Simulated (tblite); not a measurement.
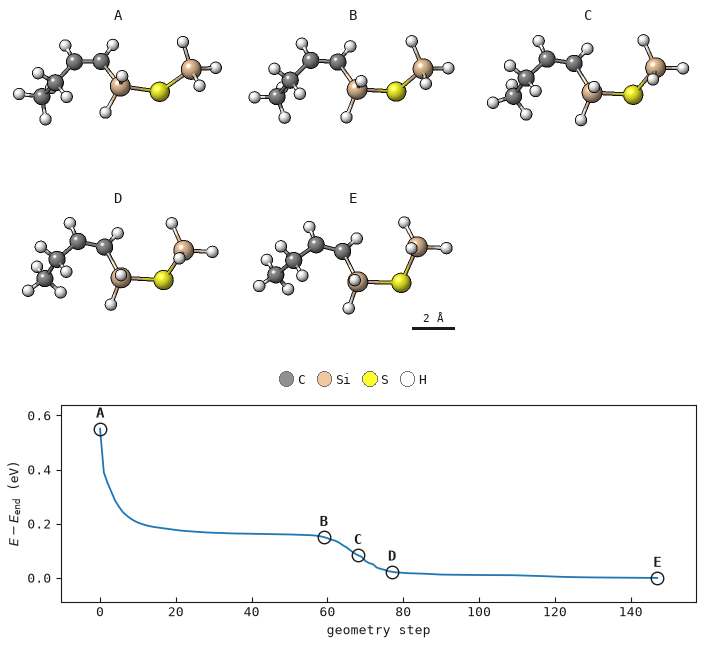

Frames of a relaxation of C4H12SSi2, marked on the history of the run. A ball-and-stick model, seen at a tilt.

These are results of GFN2-xTB geometry optimisation, gas phase in tblite, not measurements. 

Describe the path.

Over 147 geometry steps the energy falls by 0.551 eV. An H atom moves most after the best rigid fit: 1.54 Å. Largest moves by element: H 1.54 Å, Si 0.70 Å, S 0.53 Å, C 0.49 Å. Near-neighbour distances that change, for instance: C–Si 1.826 → 1.877 Å, C–H 1.129 → 1.088 Å, C–C 1.492 → 1.530 Å, H–Si 1.481 → 1.452 Å. Bond angles that change, for instance: C–Si–H 106.2° → 114.4°, Si–S–Si 112.4° → 104.4°, H–Si–H 106.3° → 112.9°. Among other motions, groups turn about C–C by about 60°, S–Si by about 35°, C–Si by about 30°. Cost: 1.4 s on 1 thread of Arm Neoverse V1 (shared host). From step 0 to 59: an H atom moves most (0.46 Å), energy −0.400 eV. From step 59 to 68: H atoms move most (0.45 Å), energy −0.067 eV. From step 68 to 77: an H atom moves most (0.41 Å), energy −0.061 eV. From step 77 to 147: H atoms move most (0.49 Å), energy −0.023 eV.
